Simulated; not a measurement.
# Run report: TaH₃Cl₃O₂F, geometry relaxation (part 2 of 2)

TaH₃Cl₃O₂F; RKS PBE0-D4/def2-SVP. The input holds or restrains some coordinates. It belongs to a series of runs on one base structure; here: pulled along the bonds that form and break, towards end B.

Geometry of the input (Å):
```
Ta 0.0000  0.0000  0.0000
O  2.3700  0.0000  0.0000
H  2.7071  -0.5308  0.7903
O  0.0000  0.0000  2.0200
H  -0.2547  -0.9174  2.3571
Cl 0.0000  0.0000  -2.4700
Cl -1.2350  2.1390  0.0000
Cl -1.2350  -2.1390  0.0000
F  0.7032  -1.8418  -1.0422
H  1.8595  -1.1967  -0.6772
```

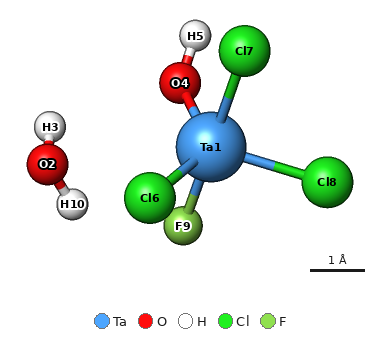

**Figure 1.** The geometry at step 13 of the log (ball-and-stick view, seen at a tilt; atoms are numbered from 1 in the order of the input).

### Trajectory as extended XYZ, continued
```
10
Properties=species:S:1:pos:R:3:forces:R:3 step=5 energy=-45949.83580
Ta   -0.4059   -0.2705   -0.1461    0.9409  -0.5754  -0.0792
O     2.7659   -0.1344   -0.0523   -1.2215  -0.6991  -0.2982
H     2.7577   -0.5091    0.8379    0.1943   0.1555   0.1120
O     0.0203   -0.1067    1.7470    0.1025  -0.8918  -0.9844
H    -0.2204   -0.8544    2.3350    0.3348   0.5794  -0.2861
Cl   -0.0687    0.2188   -2.4385   -0.2279   0.6768   0.0753
Cl   -1.2247    1.9337   -0.0244   -0.1784  -0.6561  -0.0049
Cl   -1.6935   -2.1024    0.1823   -1.9504   0.3938   0.4271
F     0.5605   -1.7703   -0.8850    1.5153   0.5572   0.9249
H     2.4239   -0.8915   -0.5781    0.4902   0.4596   0.1135
10
Properties=species:S:1:pos:R:3:forces:R:3 step=6 energy=-45950.50246
Ta   -0.4361   -0.3122   -0.1658    0.7080  -0.7116  -0.3134
O     2.7572   -0.1065   -0.0336   -0.9369  -1.0011  -0.6262
H     2.7764   -0.5060    0.8461    0.0943   0.1376   0.0183
O     0.0680   -0.1549    1.6692    0.1577  -0.6878  -0.3302
H    -0.1887   -0.8347    2.3225    0.3063   0.4176  -0.2426
Cl   -0.0839    0.2601   -2.4310   -0.0847   0.2264   0.0936
Cl   -1.2627    1.8729   -0.0170   -0.2536  -0.3594   0.0861
Cl   -1.8821   -2.0386    0.1875   -0.9994   0.6113  -0.0132
F     0.6316   -1.7799   -0.7959    0.6166   0.4783   0.7851
H     2.5355   -0.8869   -0.6040    0.3916   0.8887   0.5425
10
Properties=species:S:1:pos:R:3:forces:R:3 step=7 energy=-45950.89506
Ta   -0.4466   -0.3468   -0.1821    0.5255  -0.6568  -0.2878
O     2.7495   -0.0867   -0.0332   -0.6480  -0.8765  -0.5834
H     2.7853   -0.4880    0.8459    0.0294   0.1375  -0.0556
O     0.1285   -0.2055    1.6149    0.1079  -0.5368  -0.0143
H    -0.1493   -0.8231    2.3159    0.2755   0.3245  -0.2076
Cl   -0.0791    0.2643   -2.4267    0.0132   0.0135   0.1193
Cl   -1.3181    1.8132    0.0073   -0.2112  -0.2477   0.0922
Cl   -2.0476   -1.9415    0.1529   -0.4109   0.6083  -0.1682
F     0.6925   -1.8001   -0.7025    0.0729   0.3952   0.5358
H     2.5999   -0.8725   -0.6142    0.2458   0.8388   0.5697
10
Properties=species:S:1:pos:R:3:forces:R:3 step=8 energy=-45951.12720
Ta   -0.4463   -0.3779   -0.1920    0.3959  -0.4958  -0.1376
O     2.7457   -0.0679   -0.0488   -0.4860  -0.6749  -0.4613
H     2.7846   -0.4461    0.8402   -0.0111   0.1269  -0.0779
O     0.1965   -0.2593    1.5767    0.0025  -0.3671   0.1168
H    -0.0998   -0.8148    2.3177    0.2264   0.2591  -0.1679
Cl   -0.0499    0.2493   -2.4157    0.0737  -0.0469   0.1185
Cl   -1.3833    1.7485    0.0392   -0.1092  -0.1902   0.0694
Cl   -2.1904   -1.8241    0.0908   -0.0337   0.4555  -0.1830
F     0.7323   -1.8292   -0.6182   -0.2330   0.2509   0.2620
H     2.6257   -0.8652   -0.6118    0.1745   0.6825   0.4610
10
Properties=species:S:1:pos:R:3:forces:R:3 step=9 energy=-45951.24105
Ta   -0.4572   -0.4013   -0.1719    0.6148  -0.2623  -0.2246
O     2.7332   -0.0757   -0.1499   -0.4542  -0.9027  -0.1362
H     2.7847   -0.3258    0.7858    0.0093   0.1423  -0.2316
O     0.2372   -0.2746    1.5734   -0.0220  -0.2229   0.0503
H    -0.0446   -0.7893    2.3453    0.1454   0.1807  -0.0936
Cl    0.1210    0.2967   -2.3233   -0.0300  -0.0375   0.1193
Cl   -1.4950    1.6741    0.0668   -0.0917  -0.1328   0.0619
Cl   -2.2769   -1.7617    0.0035    0.0217   0.2508  -0.1221
F     0.7012   -1.8804   -0.5598   -0.3428   0.1066   0.1906
H     2.6116   -0.9488   -0.5919    0.1496   0.8778   0.3859
10
Properties=species:S:1:pos:R:3:forces:R:3 step=10 energy=-45951.27067
Ta   -0.4530   -0.4358   -0.1792    0.5988  -0.0035  -0.0452
O     2.7309   -0.0644   -0.1759   -0.4988  -1.5166   0.2777
H     2.9070   -0.2561    0.7724   -0.2094   0.1808  -0.8989
O     0.3219   -0.2906    1.5320   -0.2694  -0.2351   0.0762
H     0.0391   -0.7163    2.3583    0.1159   0.2271  -0.2153
Cl    0.2355    0.3246   -2.2677   -0.1135  -0.0785   0.2580
Cl   -1.6356    1.5604    0.1167    0.1032  -0.0722   0.0000
Cl   -2.3801   -1.6600   -0.1205    0.2272  -0.0362  -0.0697
F     0.6419   -1.9828   -0.5132   -0.4202   0.2151   0.0393
H     2.5076   -0.9657   -0.5448    0.4661   1.3191   0.5780
10
Properties=species:S:1:pos:R:3:forces:R:3 step=11 energy=-45951.34013
Ta   -0.4394   -0.4229   -0.1773    0.3947  -0.6187  -0.6905
O     2.7591   -0.1806   -0.2412   -0.5033  -0.6410  -0.2908
H     2.7878   -0.1199    0.7188    0.0250  -0.1579   0.0851
O     0.3509   -0.3563    1.5054    0.2576   0.0413   0.3423
H     0.0484   -0.5224    2.4022   -0.0266   0.1027   0.1733
Cl    0.2119    0.4160   -2.2193    0.0166   0.0720  -0.0580
Cl   -1.6479    1.5200    0.2194   -0.1429   0.1723   0.1181
Cl   -2.3134   -1.7180   -0.2254   -0.0580   0.0496   0.0124
F     0.6097   -1.9796   -0.5763   -0.2108   0.1671   0.0323
H     2.5481   -1.1230   -0.4281    0.2478   0.8126   0.2759
10
Properties=species:S:1:pos:R:3:forces:R:3 step=12 energy=-45951.36425
Ta   -0.4434   -0.4701   -0.1998    0.5868   0.2942   0.5396
O     2.7542   -0.1843   -0.2087   -0.4204  -0.8998   0.1506
H     2.8574   -0.2737    0.7532   -0.0539   0.1056  -0.3420
O     0.3674   -0.2983    1.5010   -0.2456  -0.3681  -0.1023
H     0.0709   -0.3250    2.4251    0.0389   0.1560  -0.4075
Cl    0.1946    0.4740   -2.1912    0.0096  -0.0216  -0.0306
Cl   -1.7318    1.4476    0.2807    0.0880  -0.2131  -0.0561
Cl   -2.3300   -1.7418   -0.3066    0.0070  -0.0770  -0.0015
F     0.6295   -2.0079   -0.5964   -0.2793   0.2400   0.0873
H     2.5462   -1.1071   -0.4793    0.2688   0.7837   0.1624
10
Properties=species:S:1:pos:R:3:forces:R:3 step=13 energy=-45951.42449
Ta   -0.4456   -0.4586   -0.1997    0.5795  -0.4801  -0.2797
O     2.7582   -0.2373   -0.2042   -0.3816  -0.7564  -0.2458
H     2.8378   -0.2594    0.7549    0.0047  -0.0008   0.0848
O     0.3668   -0.4045    1.4894   -0.0953   0.0069   0.3820
H     0.0701   -0.1326    2.3706    0.0605   0.0409  -0.2878
Cl    0.1646    0.5355   -2.1773    0.0151   0.0431  -0.0294
Cl   -1.7525    1.4097    0.3474    0.0709  -0.0552   0.0659
Cl   -2.3024   -1.7774   -0.3183   -0.0443  -0.0143   0.0080
F     0.6335   -1.9839   -0.6548   -0.3856   0.4160   0.1534
H     2.5847   -1.1782   -0.4300    0.1761   0.7999   0.1485
10
Properties=species:S:1:pos:R:3:forces:R:3 step=14 energy=-45951.42620
Ta   -0.4453   -0.4600   -0.2004    0.5769  -0.4768  -0.2699
O     2.7584   -0.2365   -0.2036   -0.3839  -0.7525  -0.2531
H     2.8380   -0.2610    0.7554    0.0045  -0.0014   0.0888
O     0.3656   -0.4044    1.4894   -0.0886  -0.0017   0.3818
H     0.0679   -0.1275    2.3687    0.0615   0.0397  -0.2890
Cl    0.1641    0.5345   -2.1780    0.0139   0.0434  -0.0293
Cl   -1.7495    1.4085    0.3515    0.0628  -0.0489   0.0592
Cl   -2.3025   -1.7782   -0.3191   -0.0439  -0.0122   0.0070
F     0.6341   -1.9853   -0.6539   -0.3808   0.4155   0.1533
H     2.5843   -1.1767   -0.4319    0.1777   0.7950   0.1513
10
Properties=species:S:1:pos:R:3:forces:R:3 step=15 energy=-45951.42880
Ta   -0.4452   -0.4639   -0.1999    0.5719  -0.4703  -0.2585
O     2.7580   -0.2353   -0.2054   -0.3869  -0.7489  -0.2587
H     2.8402   -0.2594    0.7533    0.0041  -0.0013   0.0941
O     0.3650   -0.4003    1.4902   -0.0768  -0.0162   0.3526
H     0.0667   -0.1109    2.3646    0.0547   0.0442  -0.2635
Cl    0.1606    0.5236   -2.1821    0.0144   0.0423  -0.0298
Cl   -1.7460    1.4073    0.3504    0.0567  -0.0455   0.0538
Cl   -2.3030   -1.7819   -0.3140   -0.0418  -0.0096   0.0075
F     0.6352   -1.9904   -0.6462   -0.3758   0.4166   0.1520
H     2.5836   -1.1755   -0.4329    0.1794   0.7887   0.1506
10
Properties=species:S:1:pos:R:3:forces:R:3 step=16 energy=-45951.44492
Ta   -0.4482   -0.4867   -0.1963    0.5786  -0.4542  -0.1870
O     2.7510   -0.2227   -0.2069   -0.3969  -0.7067  -0.3186
H     2.8475   -0.2571    0.7491    0.0088  -0.0032   0.1517
O     0.3512   -0.4025    1.5006    0.0507  -0.2105  -0.1204
H     0.0829   -0.0202    2.3383   -0.0831   0.2031   0.1586
Cl    0.1436    0.4718   -2.1969    0.0160   0.0308  -0.0413
Cl   -1.7217    1.4047    0.3405    0.0236  -0.0190   0.0514
Cl   -2.3096   -1.8006   -0.2954   -0.0295   0.0083   0.0096
F     0.6411   -2.0132   -0.6130   -0.3498   0.4160   0.1465
H     2.5773   -1.1601   -0.4420    0.1817   0.7354   0.1494
10
Properties=species:S:1:pos:R:3:forces:R:3 step=17 energy=-45951.42792 accepted=F
Ta   -0.4526   -0.5296   -0.1944    0.5073  -0.4510  -0.2136
O     2.7430   -0.2088   -0.2070   -0.3815  -0.7420  -0.2630
H     2.8392   -0.2585    0.7500    0.0113  -0.0293   0.0636
O     0.3153   -0.4642    1.5204   -0.3459   1.1975   1.5990
H     0.1176    0.1634    2.2824    0.3541  -1.1774  -1.5240
Cl    0.1249    0.4261   -2.2040   -0.0028   0.0035  -0.0299
Cl   -1.6946    1.3783    0.3499    0.0412   0.0888   0.0699
Cl   -2.3381   -1.8094   -0.2800    0.0430  -0.0512  -0.0264
F     0.6677   -2.0373   -0.5784   -0.3947   0.3579   0.1200
H     2.5928   -1.1468   -0.4610    0.1682   0.8031   0.2044
10
Properties=species:S:1:pos:R:3:forces:R:3 step=18 energy=-45951.47227
Ta   -0.4508   -0.5185   -0.1967    0.5394  -0.4452  -0.1061
O     2.7426   -0.1901   -0.1984   -0.4155  -0.7252  -0.2752
H     2.8592   -0.2631    0.7547    0.0026  -0.0015   0.0760
O     0.3027   -0.4653    1.5278   -0.0048  -0.0705   0.1562
H     0.0768    0.0681    2.3007    0.0225   0.0131  -0.1537
Cl    0.1010    0.4135   -2.2236    0.0266   0.0359  -0.0339
Cl   -1.6404    1.4151    0.3780   -0.0061   0.0353   0.0059
Cl   -2.3319   -1.7972   -0.3160    0.0073   0.0188   0.0138
F     0.6688   -2.0271   -0.5800   -0.3462   0.3851   0.1265
H     2.5871   -1.1219   -0.4685    0.1741   0.7543   0.1906
10
Properties=species:S:1:pos:R:3:forces:R:3 step=19 energy=-45951.47218
Ta   -0.4580   -0.5508   -0.1958    0.5512  -0.3427  -0.0490
O     2.7293   -0.1617   -0.1859   -0.4308  -0.8089  -0.1858
H     2.8565   -0.2734    0.7649   -0.0049  -0.0024  -0.0655
O     0.2599   -0.5376    1.5499   -0.1592   0.7749   0.8194
H     0.1074    0.1447    2.2487    0.1633  -0.7919  -0.8506
Cl    0.0977    0.4011   -2.2173    0.0082  -0.0287  -0.0112
Cl   -1.5893    1.4181    0.3918    0.0243   0.0182   0.0131
Cl   -2.3549   -1.7994   -0.3249    0.0136  -0.0020  -0.0104
F     0.6853   -2.0421   -0.5608   -0.3579   0.3557   0.0783
H     2.5811   -1.0854   -0.4927    0.1922   0.8278   0.2619
10
Properties=species:S:1:pos:R:3:forces:R:3 step=20 energy=-45951.49161
Ta   -0.4728   -0.5714   -0.1901    0.7449  -0.3016  -0.2579
O     2.7026   -0.1094   -0.1611   -0.4183  -0.8136  -0.2413
H     2.8662   -0.2616    0.7780   -0.0146   0.0234  -0.0330
O     0.2312   -0.5908    1.5597   -0.0583   0.1024   0.2504
H     0.0812    0.0864    2.2359    0.0549  -0.1382  -0.1423
Cl    0.0613    0.3274   -2.2498   -0.0179  -0.0296   0.0141
Cl   -1.4525    1.4794    0.3882   -0.0170  -0.0421   0.0048
Cl   -2.3825   -1.7913   -0.3155   -0.0334   0.0300   0.0223
F     0.7063   -2.0323   -0.5638   -0.4100   0.3584   0.1133
H     2.5741   -1.0232   -0.5035    0.1697   0.8109   0.2695
10
Properties=species:S:1:pos:R:3:forces:R:3 step=21 energy=-45951.49785
Ta   -0.4648   -0.5833   -0.2034    0.6474  -0.3896  -0.1158
O     2.7026   -0.0750   -0.1486   -0.4964  -0.7636  -0.2830
H     2.8561   -0.2212    0.7924    0.0014  -0.0048  -0.0001
O     0.1906   -0.6537    1.5682    0.0216   0.0201   0.0351
H     0.0692    0.0356    2.2316    0.0199  -0.0029   0.0365
Cl    0.0090    0.2761   -2.2964    0.0184  -0.0100  -0.0081
Cl   -1.3487    1.5050    0.3858    0.0125  -0.0008  -0.0058
Cl   -2.4068   -1.7496   -0.2920    0.0035   0.0181  -0.0192
F     0.7299   -2.0320   -0.5684   -0.4102   0.3624   0.0834
H     2.5779   -0.9886   -0.4912    0.1819   0.7711   0.2771
```

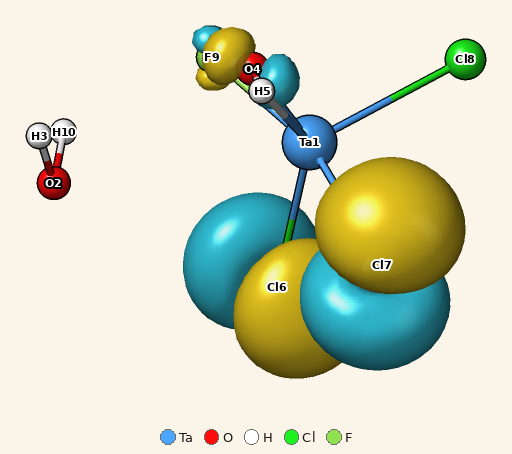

**Figure 2.** One frontier orbital at ±0.15 Å⁻³ᐟ² (yellow and cyan are the two phases), seen from the side. The HOMO, at −8.97 eV.

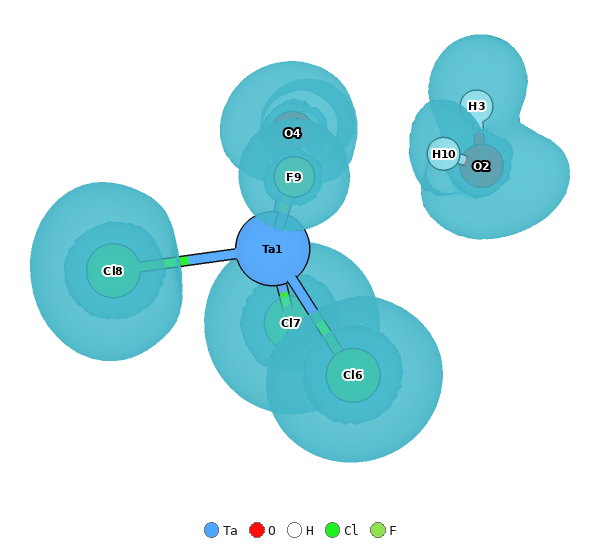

**Figure 3.** Isosurface of the ELF at 0.75 (cyan), seen at an oblique angle. Only the valence region is drawn (cores and ρ < 0.01 e/Å³ removed). Values along some short contacts: Ta1···O2 (3.21 Å): the ELF is only about 0 between them. Ta–O (1.89 Å): the ELF peaks at about 0.85 in the valence shell of O, 0.5 Å from its nucleus, and drops to about 0.30 between the two atoms.

### Key numbers

| quantity | value |
| --- | --- |
| outcome | converged under the restraints of the input |
| total energy | −45951.4979 eV |
| mean-field energy | −45951.2392 eV |
| largest force (length of the vector) at the end, held atoms and coordinates included | 0.954 eV/Å |
| hardware | 4 threads of Arm Neoverse V1, 24 GiB of memory available, shared host |
| wall time | 93 s (CPU time 5.8 min) |
| peak memory | 0.48 GiB |
